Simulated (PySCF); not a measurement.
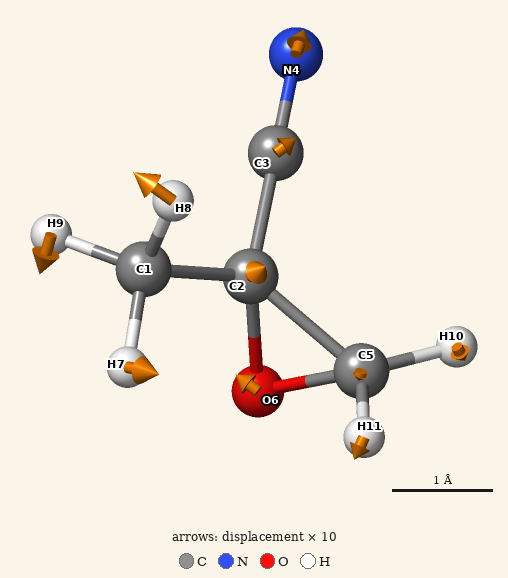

A relaxation of C4H5NO. The starting structure is drawn; orange arrows show the displacements, 10 times their true length. The two geometries are superimposed by the best rigid fit.

A ball-and-stick model, seen at a tilt.

The start comes from GFN2-xTB.

These are results of PySCF, PBE0-D3(BJ)/def2-SVP geometry optimisation, gas phase, not measurements. 

Which element moves most?

Answer. Hydrogen: up to 0.050 Å, against 0.033 Å for nitrogen.

What happened in the run?

Answer. The atom that moves furthest after the best rigid fit is H8 (0.050 Å). Largest moves by element: H 0.050 Å, N 0.033 Å, C 0.031 Å, O 0.029 Å. Near-neighbour distances that change, for instance: C2–C3 1.439 → 1.458 Å, C3–N4 1.143 → 1.157 Å, C5–H10 1.085 → 1.097 Å, C1–H7 1.087 → 1.098 Å. The energy falls by 1.00 kcal/mol in 3 geometry steps. The largest force component goes from 1.7 to 0.017 eV/Å. The run took of the order of 15 core-seconds on a shared host.
